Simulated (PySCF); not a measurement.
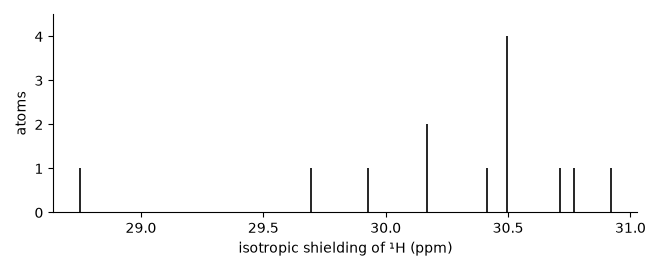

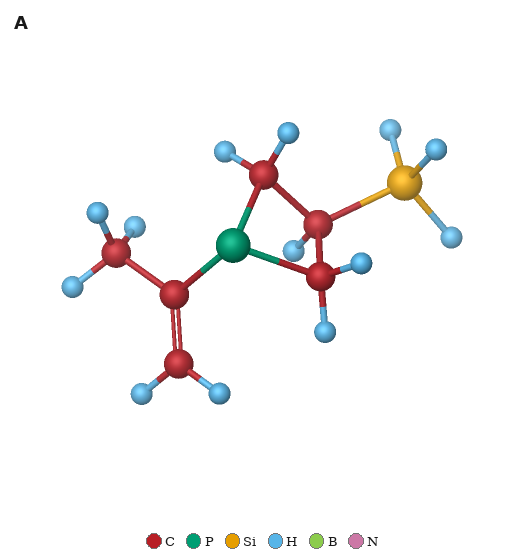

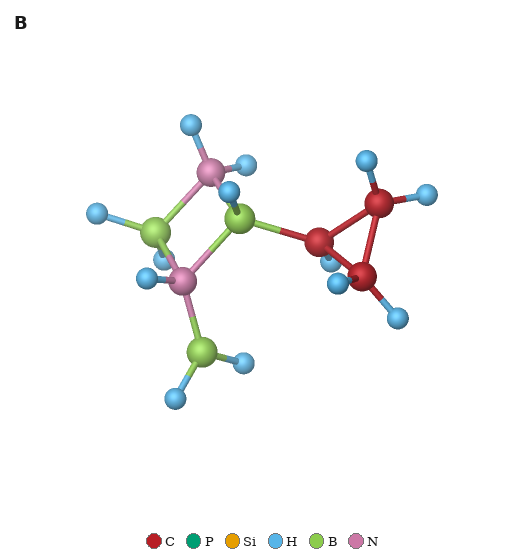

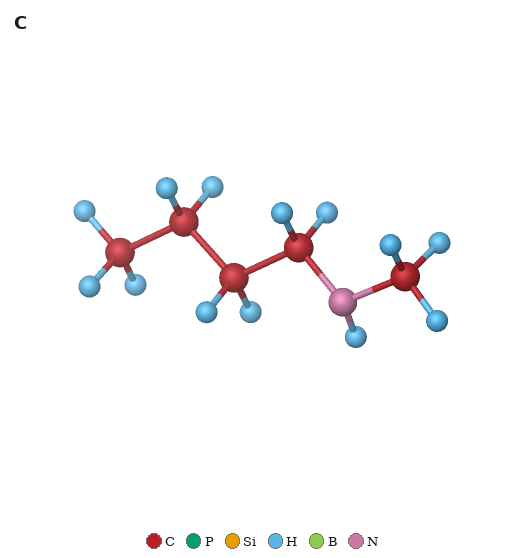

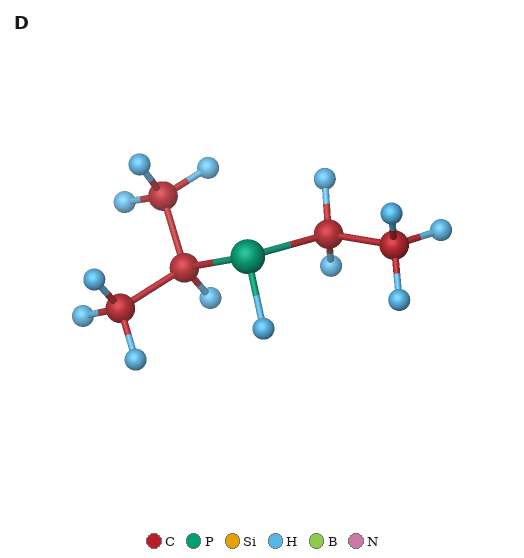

The sticks are computed shieldings of one of the molecules, for one fixed geometry (GFN2-xTB) with near-equal lines merged to their mean. Low shielding means a high chemical shift. Method: GIAO PBE0/pcSseg-1 NMR shielding, non-relativistic, gas phase (PySCF 2.14.0).

**Which molecule gives this pattern?**

D, `CCPC(C)C`. Its 13 H atoms give lines at 28.75, 29.69, 29.93, 30.17 (2 atoms), 30.42, 30.50 (4 atoms), 30.71, 30.77, 30.92 ppm.

The geometry is semi-empirical. Around B, P, Si such bond lengths and angles can be off by a tenth of an ångström or more and by several degrees, and values that hang on the shape move with them.

Timing: 4 timed runs behind this (PBE0/pcSseg-1 NMR shielding; inputs of 19 to 21 atoms) took 24 to 55 s of wall time each, on one thread of Arm Neoverse V1. The hosts were shared, so the times are rough.
